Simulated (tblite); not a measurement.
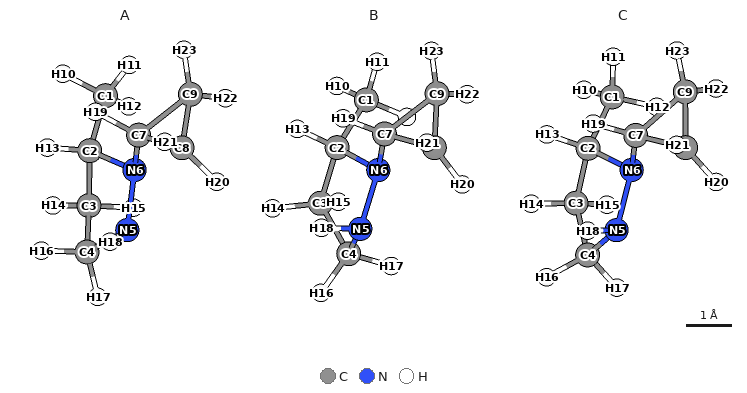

3 geometries from one relaxation of C7H14N2, in shuffled order. Style: ball-and-stick. Shown from a free direction.

These are results of tblite, GFN2-xTB geometry optimisation, gas phase, not measurements. 

Q: Put them in the order of the run, from the start to the converged end.

A: A, C, B. They are steps 0, 50, 127, at +19.5 kcal/mol, +2.08 kcal/mol relative to the last. The energy falls by 19.5 kcal/mol in 127 geometry steps. The atom that moves furthest after the best rigid fit is H16 (1.27 Å). Largest moves by element: H 1.27 Å, N 0.44 Å, C 0.43 Å. Among the contacts that change: C3–C4 1.478 → 1.545 Å, C4–H16 1.143 → 1.089 Å, N5–N6 1.385 → 1.427 Å, C7–H19 1.137 → 1.096 Å. Among the angles between lasting bonds that change: N5–C4–H17 114.1° → 107.2°, C9–C7–H19 110.8° → 117.4°, N6–N5–H18 115.8° → 109.8°. Among other motions, torsion angles change about C3–C4 by about 70°, C4–N5 by about 65°, C2–C3 by about 45°.

Time and hardware: the GFN2-xTB geometry optimisation behind this (23 atoms in its input) took 1.2 s of wall time on one thread of AMD EPYC 7B13, with a peak memory of 0.18 GiB. The host was shared, so the time is rough.
